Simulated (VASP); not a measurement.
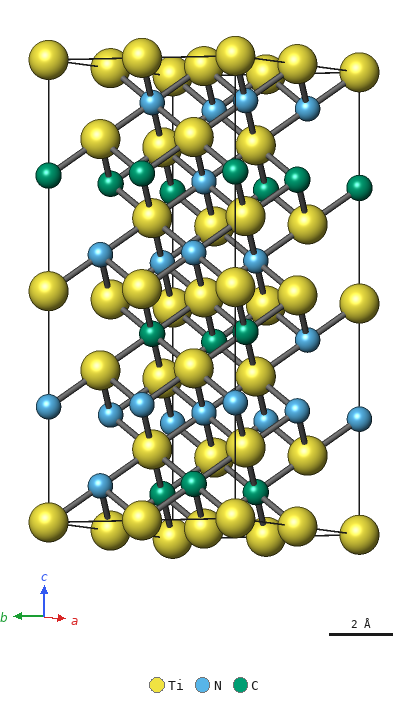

*The starting structure (ball-and-stick view of the cell 3 times as large as that of the calculation, set on its symmetry axes, seen at an oblique angle). An atom can appear more than once, as a periodic image.*

Near neighbours in the periodic cell (some may lie outside the picture): Ti has 2 C at 2.13 Å and 4 N at 2.13 Å; Ti has 3 C at 2.13 Å and 3 N at 2.13 Å; N has 6 Ti at 2.13 Å; C has 6 Ti at 2.13 Å.

**Run report: Ti8C3N5, geometry relaxation (part 1 of 3)**

The run: geometry relaxation of Ti8C3N5 (16 atoms in the cell). Method and program: Kohn-Sham DFT of a periodic cell, PBE, VASP PAW PBE potentials, recommended (VASP 6.6.1).

The structure was built on a prototype by a generator; it need not be a known phase. The run did not end well.

**INCAR**
```
SYSTEM = Ti8C3N5
  ALGO = Normal
  EDIFF = 1E-6
  EDIFFG = -0.01
  ENCUT = 600
  GGA = PE
  IBRION = 2
  ISIF = 3
  ISMEAR = 1
  LASPH = .TRUE.
  LCHARG = .FALSE.
  LREAL = .FALSE.
  LUSENCCL = .FALSE.
  LWAVE = .FALSE.
  NELM = 80
  NSW = 90
  PREC = Accurate
  SIGMA = 0.1
```

**KPOINTS**
```
k-points
0
G
  9 9 8
  0 0 0
```

**POSCAR**
```
Ti8C3N5
1.0
   -4.2682250000      4.2682250000      0.0000000000
   -4.2682250000      0.0000000000      4.2682250000
    0.0000000000      4.2682250000      4.2682250000
Ti N C
8 5 3
Direct
    0.0000000000      0.0000000000      0.0000000000
    0.5000000000      0.0000000000      0.0000000000
    0.0000000000      0.5000000000      0.0000000000
    0.0000000000      0.0000000000      0.5000000000
    0.5000000000      0.5000000000      0.0000000000
    0.5000000000      0.0000000000      0.5000000000
    0.0000000000      0.5000000000      0.5000000000
    0.5000000000      0.5000000000      0.5000000000
    0.7500000000      0.7500000000      0.7500000000
    0.2500000000      0.7500000000      0.7500000000
    0.7500000000      0.2500000000      0.7500000000
    0.7500000000      0.7500000000      0.2500000000
    0.2500000000      0.2500000000      0.7500000000
    0.2500000000      0.7500000000      0.2500000000
    0.7500000000      0.2500000000      0.2500000000
    0.2500000000      0.2500000000      0.2500000000
```

Launch command:
```bash
cat potpaw_PBE.64/Ti_sv/POTCAR potpaw_PBE.64/N/POTCAR potpaw_PBE.64/C/POTCAR > POTCAR
mpirun -np 1 vasp_std > vasp.out
```

**OSZICAR**
```
N       E                     dE             d eps       ncg     rms          rms(c)
DAV:   1     0.218951093105E+04    0.21895E+04   -0.68443E+04 29230   0.232E+03
DAV:   2     0.247720598786E+03   -0.19418E+04   -0.18942E+04 29230   0.714E+02
DAV:   3    -0.156589470961E+03   -0.40431E+03   -0.39370E+03 40798   0.258E+02
DAV:   4    -0.196512992411E+03   -0.39924E+02   -0.39672E+02 40716   0.837E+01
DAV:   5    -0.199211687024E+03   -0.26987E+01   -0.26956E+01 45116   0.192E+01    0.524E+01
DAV:   6    -0.156601350332E+03    0.42610E+02   -0.35839E+02 39324   0.897E+01    0.181E+01
DAV:   7    -0.154794676342E+03    0.18067E+01   -0.46659E+01 40996   0.306E+01    0.113E+01
DAV:   8    -0.154787219994E+03    0.74563E-02   -0.30834E+00 43029   0.132E+01    0.374E+00
DAV:   9    -0.154800805285E+03   -0.13585E-01   -0.16729E+00 43108   0.699E+00    0.201E+00
DAV:  10    -0.154772530457E+03    0.28275E-01   -0.45564E-01 42916   0.495E+00    0.113E+00
DAV:  11    -0.154783645001E+03   -0.11115E-01   -0.75216E-02 37900   0.170E+00    0.198E-01
DAV:  12    -0.154783497136E+03    0.14786E-03   -0.72255E-03 43604   0.539E-01    0.818E-02
DAV:  13    -0.154783444192E+03    0.52944E-04   -0.11741E-03 43492   0.161E-01    0.407E-02
DAV:  14    -0.154783413050E+03    0.31142E-04   -0.20327E-04 47044   0.756E-02    0.297E-02
DAV:  15    -0.154783412565E+03    0.48544E-06   -0.48655E-05 41060   0.467E-02    0.722E-03
DAV:  16    -0.154783411896E+03    0.66908E-06   -0.56649E-06 31804   0.154E-02
   1 F= -.15478341E+03 E0= -.15478276E+03  d E =-.154783E+03
       N       E                     dE             d eps       ncg     rms          rms(c)
DAV:   1    -0.154763999081E+03    0.19413E-01   -0.16964E+01 35517   0.429E+01    0.457E+00
DAV:   2    -0.154881074486E+03   -0.11708E+00   -0.50150E+00 34249   0.123E+01    0.247E+00
DAV:   3    -0.154805906614E+03    0.75168E-01   -0.43054E-01 39332   0.366E+00    0.124E+00
DAV:   4    -0.154791200888E+03    0.14706E-01   -0.22378E-01 42484   0.223E+00    0.666E-01
DAV:   5    -0.154792431222E+03   -0.12303E-02   -0.35758E-02 40388   0.125E+00    0.309E-01
DAV:   6    -0.154793713306E+03   -0.12821E-02   -0.27996E-03 41678   0.390E-01    0.190E-01
DAV:   7    -0.154795237919E+03   -0.15246E-02   -0.11731E-03 51020   0.157E-01    0.146E-01
DAV:   8    -0.154796797439E+03   -0.15595E-02   -0.31002E-03 47964   0.148E-01    0.593E-02
DAV:   9    -0.154796873740E+03   -0.76300E-04   -0.23383E-04 44396   0.724E-02    0.339E-02
DAV:  10    -0.154796894418E+03   -0.20678E-04   -0.45149E-05 40412   0.342E-02    0.843E-03
DAV:  11    -0.154796897057E+03   -0.26386E-05   -0.10787E-05 38068   0.127E-02    0.350E-03
DAV:  12    -0.154796896360E+03    0.69664E-06   -0.22599E-06 21740   0.647E-03
   2 F= -.15479690E+03 E0= -.15479593E+03  d E =-.134845E-01
       N       E                     dE             d eps       ncg     rms          rms(c)
DAV:   1    -0.154806533896E+03   -0.96368E-02   -0.27109E+00 35901   0.173E+01    0.192E+00
DAV:   2    -0.154819161997E+03   -0.12628E-01   -0.77427E-01 34383   0.501E+00    0.932E-01
DAV:   3    -0.154807574290E+03    0.11588E-01   -0.68789E-02 39503   0.154E+00    0.432E-01
DAV:   4    -0.154806059054E+03    0.15152E-02   -0.30070E-02 42893   0.816E-01    0.242E-01
DAV:   5    -0.154806356755E+03   -0.29770E-03   -0.43514E-03 40438   0.435E-01    0.117E-01
DAV:   6    -0.154806598934E+03   -0.24218E-03   -0.34896E-04 42117   0.142E-01    0.749E-02
DAV:   7    -0.154806848423E+03   -0.24949E-03   -0.20141E-04 50860   0.648E-02    0.599E-02
DAV:   8    -0.154807112652E+03   -0.26423E-03   -0.39738E-04 45861   0.535E-02    0.303E-02
DAV:   9    -0.154807154628E+03   -0.41977E-04   -0.71631E-05 39445   0.340E-02    0.112E-02
DAV:  10    -0.154807158669E+03   -0.40410E-05   -0.12838E-05 34261   0.151E-02    0.457E-03
DAV:  11    -0.154807161402E+03   -0.27330E-05   -0.34877E-06 23502   0.828E-03    0.170E-03
DAV:  12    -0.154807161522E+03   -0.11974E-06   -0.64893E-07 18580   0.416E-03
```

**Parts of OUTCAR**
```
SYSTEM = Ti8C3N5
   EDIFF = 1E-6
   EDIFFG = -0.01
   ENCUT = 600
   GGA = PE
   IBRION = 2
   ISIF = 3
   ISMEAR = 1
   LASPH = .TRUE.
   LREAL = .FALSE.
   NELM = 80
   NSW = 90
   PREC = Accurate

 ion  position               nearest neighbor table
   1  0.000  0.000  0.000-  10 2.13  11 2.13  12 2.13  13 2.13  14 2.13  15 2.13
   2  0.500  0.000  0.000-   9 2.13  11 2.13  12 2.13  13 2.13  14 2.13  16 2.13
   3  0.000  0.500  0.000-   9 2.13  10 2.13  12 2.13  13 2.13  15 2.13  16 2.13
   4  0.000  0.000  0.500-   9 2.13  10 2.13  11 2.13  14 2.13  15 2.13  16 2.13
   5  0.500  0.500  0.000-   9 2.13  10 2.13  11 2.13  14 2.13  15 2.13  16 2.13
   6  0.500  0.000  0.500-   9 2.13  10 2.13  12 2.13  13 2.13  15 2.13  16 2.13
   7  0.000  0.500  0.500-   9 2.13  11 2.13  12 2.13  13 2.13  14 2.13  16 2.13
   8  0.500  0.500  0.500-  10 2.13  11 2.13  12 2.13  13 2.13  14 2.13  15 2.13
   9  0.750  0.750  0.750-   2 2.13   3 2.13   4 2.13   5 2.13   6 2.13   7 2.13
  10  0.250  0.750  0.750-   1 2.13   3 2.13   4 2.13   5 2.13   6 2.13   8 2.13
  11  0.750  0.250  0.750-   1 2.13   2 2.13   4 2.13   5 2.13   7 2.13   8 2.13
  12  0.750  0.750  0.250-   1 2.13   2 2.13   3 2.13   6 2.13   7 2.13   8 2.13
  13  0.250  0.250  0.750-   1 2.13   2 2.13   3 2.13   6 2.13   7 2.13   8 2.13
  14  0.250  0.750  0.250-   1 2.13   2 2.13   4 2.13   5 2.13   7 2.13   8 2.13
  15  0.750  0.250  0.250-   1 2.13   3 2.13   4 2.13   5 2.13   6 2.13   8 2.13
  16  0.250  0.250  0.250-   2 2.13   3 2.13   4 2.13   5 2.13   6 2.13   7 2.13

  LATTYP: Found a face centered cubic cell.
 ALAT       =     8.5364500000

  Lattice vectors:

 A1 = (  -4.2682250000,   4.2682250000,   0.0000000000)
 A2 = (  -4.2682250000,   0.0000000000,   4.2682250000)
 A3 = (   0.0000000000,   4.2682250000,   4.2682250000)

Analysis of symmetry for initial positions (statically):
=====================================================================
 Subroutine PRICEL returns:
 Original cell was already a primitive cell.

 Routine SETGRP: Setting up the symmetry group for a
 face centered cubic supercell.

 Subroutine GETGRP returns: Found 12 space group operations
 (whereof  2 operations were pure point group operations)
 out of a pool of 48 trial point group operations.

The static configuration has the point symmetry C_1h.
 The point group associated with its full space group is D_3d.

Analysis of symmetry for dynamics (positions and initial velocities):
=====================================================================
 Subroutine PRICEL returns:
 Original cell was already a primitive cell.

 Routine SETGRP: Setting up the symmetry group for a
 face centered cubic supercell.

 Subroutine GETGRP returns: Found 12 space group operations
 (whereof  2 operations were pure point group operations)
 out of a pool of 48 trial point group operations.

The dynamic configuration has the point symmetry C_1h.
 The point group associated with its full space group is D_3d.

 Subroutine INISYM returns: Found 12 space group operations
 (whereof  2 operations are pure point group operations),
 and found     1 'primitive' translations

----------------------------------------------------------------------------------------

                                     Primitive cell

  volume of cell :     155.5149

  direct lattice vectors                    reciprocal lattice vectors
    -4.268225000  4.268225000  0.000000000    -0.117144715  0.117144715 -0.117144715
    -4.268225000  0.000000000  4.268225000    -0.117144715 -0.117144715  0.117144715
     0.000000000  4.268225000  4.268225000     0.117144715  0.117144715  0.117144715

  length of vectors
     6.036181682  6.036181682  6.036181682     0.202900598  0.202900598  0.202900598

  position of ions in fractional coordinates (direct lattice)
     0.000000000  0.000000000  0.000000000
     0.500000000  0.000000000  0.000000000
     0.000000000  0.500000000  0.000000000
     0.000000000  0.000000000  0.500000000
     0.500000000  0.500000000  0.000000000
     0.500000000  0.000000000  0.500000000
     0.000000000  0.500000000  0.500000000
     0.500000000  0.500000000  0.500000000
     0.750000000  0.750000000  0.750000000
     0.250000000  0.750000000  0.750000000
     0.750000000  0.250000000  0.750000000
     0.750000000  0.750000000  0.250000000
     0.250000000  0.250000000  0.750000000
     0.250000000  0.750000000  0.250000000
     0.750000000  0.250000000  0.250000000
     0.250000000  0.250000000  0.250000000

  ion indices of the primitive-cell ions
   primitive index   ion index
                 1           1
                 2           2
                 3           3
                 4           4
                 5           5
                 6           6
                 7           7
                 8           8
                 9           9
                10          10
                11          11
                12          12
                13          13
                14          14
                15          15
                16          16

----------------------------------------------------------------------------------------

 KPOINTS: k-points

Automatic generation of k-mesh.
 Grid dimensions read from file:
 generate k-points for:    9    9    8

 Generating k-lattice:

  Cartesian coordinates                     Fractional coordinates (reciprocal lattice)
    -0.013016079  0.013016079 -0.013016079     0.111111111  0.000000000  0.000000000
    -0.013016079 -0.013016079  0.013016079     0.000000000  0.111111111  0.000000000
     0.014643089  0.014643089  0.014643089     0.000000000  0.000000000  0.125000000

  Length of vectors
     0.022544511  0.022544511  0.025362575

  Shift w.r.t. Gamma in fractional coordinates (k-lattice)
     0.000000000  0.000000000  0.000000000

 -----------------------------------------------------------------------------
|                                                                             |
|           W    W    AA    RRRRR   N    N  II  N    N   GGGG   !!!           |
|           W    W   A  A   R    R  NN   N  II  NN   N  G    G  !!!           |
|           W    W  A    A  R    R  N N  N  II  N N  N  G       !!!           |
|           W WW W  AAAAAA  RRRRR   N  N N  II  N  N N  G  GGG   !            |
|           WW  WW  A    A  R   R   N   NN  II  N   NN  G    G                |
|           W    W  A    A  R    R  N    N  II  N    N   GGGG   !!!           |
|                                                                             |
|     Your reciprocal lattice and k-lattice belong to different lattice       |
|     classes:                                                                |
|                                                                             |
|        The reciprocal lattice is body-centered cubic,                       |
|        whereas your k-lattice is base-centered monoclinic.                  |
|                                                                             |
|     Results are often still useful ...                                      |
|                                                                             |
 -----------------------------------------------------------------------------

 WARNING: IBZKPT: internal override: KBLOWUP is changed to .FALSE.
      ... skipping the blow-up phase ...

 Subroutine IBZKPT returns following result:
 ===========================================

 Found    185 irreducible k-points:

 Following reciprocal coordinates:
            Coordinates               Weight
  0.000000  0.000000  0.000000      1.000000
  0.111111  0.000000  0.000000      4.000000
  0.222222  0.000000  0.000000      4.000000
  0.333333  0.000000  0.000000      4.000000
  0.444444  0.000000  0.000000      4.000000
  0.111111  0.111111  0.000000      2.000000
  0.222222  0.111111  0.000000      4.000000
  0.333333  0.111111  0.000000      4.000000
  0.444444  0.111111  0.000000      4.000000
 -0.444444  0.111111  0.000000      4.000000
 -0.333333  0.111111  0.000000      4.000000
 -0.222222  0.111111  0.000000      4.000000
 -0.111111  0.111111  0.000000      2.000000
  0.222222  0.222222  0.000000      2.000000
  0.333333  0.222222  0.000000      4.000000
  0.444444  0.222222  0.000000      4.000000
 -0.444444  0.222222  0.000000      4.000000
 -0.333333  0.222222  0.000000      4.000000
 -0.222222  0.222222  0.000000      2.000000
  0.333333  0.333333  0.000000      2.000000
  0.444444  0.333333  0.000000      4.000000
 -0.444444  0.333333  0.000000      4.000000
 -0.333333  0.333333  0.000000      2.000000
  0.444444  0.444444  0.000000      2.000000
 [... further k-points ...]
   k-points           NKPTS =    185   k-points in BZ     NKDIM =    185   number of bands    NBANDS=     79
   number of dos      NEDOS =    301   number of ions     NIONS =     16
   total plane-waves  NPLWV = 110592
   dimension x,y,z NGX =    48 NGY =   48 NGZ =   48
   dimension x,y,z NGXF=    96 NGYF=   96 NGZF=   96
   ions per type =               8   5   3
   NGX,Y,Z   is equivalent  to a cutoff of  13.22, 13.22, 13.22 a.u.
   NGXF,Y,Z  is equivalent  to a cutoff of  26.44, 26.44, 26.44 a.u.
 SYSTEM =  Ti8C3N5
   PREC   = accura    normal or accurate (medium, high low for compatibility)
   ISTART =      0    job   : 0-new  1-cont  2-samecut
   ICHARG =      2    charge: 1-file 2-atom 10-const
   ISPIN  =      1    spin polarized calculation?
   LNONCOLLINEAR =      F non collinear calculations
   LSORBIT =      F    spin-orbit coupling
   LASPH  =      T    aspherical Exc in radial PAW
   ENCUT  =  600.0 eV  44.10 Ry    6.64 a.u.  12.06 12.06 12.06*2*pi/ulx,y,z
   NELM   =     80;   NELMIN=  2; NELMDL= -5     # of ELM steps
   EDIFF  = 0.1E-05   stopping-criterion for ELM
   LREAL  =      F    real-space projection
   EDIFFG = -.1E-01   stopping-criterion for IOM
   NSW    =     90    number of steps for IOM
   IBRION =      2    ionic relax: 0-MD 1-quasi-New 2-CG
   NFREE  =      1    steps in history (QN), initial steepest desc. (CG)
   ISIF   =      3    stress and relaxation
   ISYM   =      2    0-nonsym 1-usesym 2-fastsym
   POTIM  = 0.5000    time-step for ionic-motion
   TEBEG  =    0.0;   TEEND  =   0.0 temperature during run
   PSTRESS=    0.0 pullay stress
   NELECT =     133.0000    total number of electrons
   NUPDOWN=      -1.0000    fix difference up-down
   EMIN   =  10.00;   EMAX   =-10.00  energy-range for DOS
   EFERMI =   0.00;   METHOD = LEGACY
   ISMEAR =     1;   SIGMA  =   0.10  broadening in eV -4-tet -1-fermi 0-gaus
   EFERMI_NEDOS =   21; number of points for ismear=-14 and -15
   IALGO  =     38    algorithm
   IMIX   =      4    mixing-type and parameters
     AMIX     =   0.40;   BMIX     =  1.00
     AMIX_MAG =   1.60;   BMIX_MAG =  1.00
  volume/ion in A,a.u.               =       9.72        65.59
  Fermi-wavevector in a.u.,A,eV,Ry     =   1.553942  2.936524 32.854465  2.414735
  Thomas-Fermi vector in A             =   2.658100
   LORBIT       =      0    0 simple, 1 ext, 2 COOP (PROOUT), +10 PAW based schemes
   GGA     = PE    functional components
   LHFCALC =     F    Hartree Fock is set to
   AEXX    =    0.0000 exact exchange contribution
   IVDW    =     0    specifies the selected vdW correction
   LEPSILON=     F    determine dielectric tensor
   LRPA    =     F    only Hartree local field effects (RPA)
 conjugate gradient relaxation of ions
 non-spin polarized calculation
 Methfessel and Paxton  Order N= 1 SIGMA  =   0.10
  energy-cutoff  :      600.00
  volume of cell :      155.51
 maximum number of plane-waves:      5210
   NGX = 25   NGY = 25   NGZ = 25

--------------------------------------- Ionic step        1  -------------------------------------------

 number of electron     133.0000026 magnetization

 Free energy of the ion-electron system (eV)
  ---------------------------------------------------
  ext. energy  EPLUGINS =         0.00000000
  ---------------------------------------------------
  free energy    TOTEN  =      -154.78341190 eV

  energy without entropy =     -154.78144138  energy(sigma->0) =     -154.78275506

------------------------ aborting loop because EDIFF is reached ----------------------------------------

  FORCE on cell =-STRESS in cart. coord.  units (eV):
  Direction    XX          YY          ZZ          XY          YZ          ZX
  --------------------------------------------------------------------------------------
  -------------------------------------------------------------------------------------
  Total        1.9729472      1.9729472      1.9729472      0.0513317      0.0513317      0.0513317
  in kB       20.3261034     20.3261034     20.3261034      0.5288405      0.5288405      0.5288405
  external PRESSURE =      20.3261034 kB  Pullay stress =       0.0000000 kB

 VOLUME and BASIS-vectors are now :
 -----------------------------------------------------------------------------
  energy-cutoff  :      600.00
  volume of cell :      155.51
      direct lattice vectors                 reciprocal lattice vectors
    -4.268225000  4.268225000  0.000000000    -0.117144715  0.117144715 -0.117144715
    -4.268225000  0.000000000  4.268225000    -0.117144715 -0.117144715  0.117144715
     0.000000000  4.268225000  4.268225000     0.117144715  0.117144715  0.117144715

 POSITION                                       TOTAL-FORCE (eV/Angst)
```

Run time: the PBE cell relaxation behind this (16 atoms in its input) was stopped at its time limit after 2.5 h of wall time on one NVIDIA H100 GPU, with one MPI rank of AMD EPYC 7R13 (Zen 3). The host and GPU were shared with other jobs.
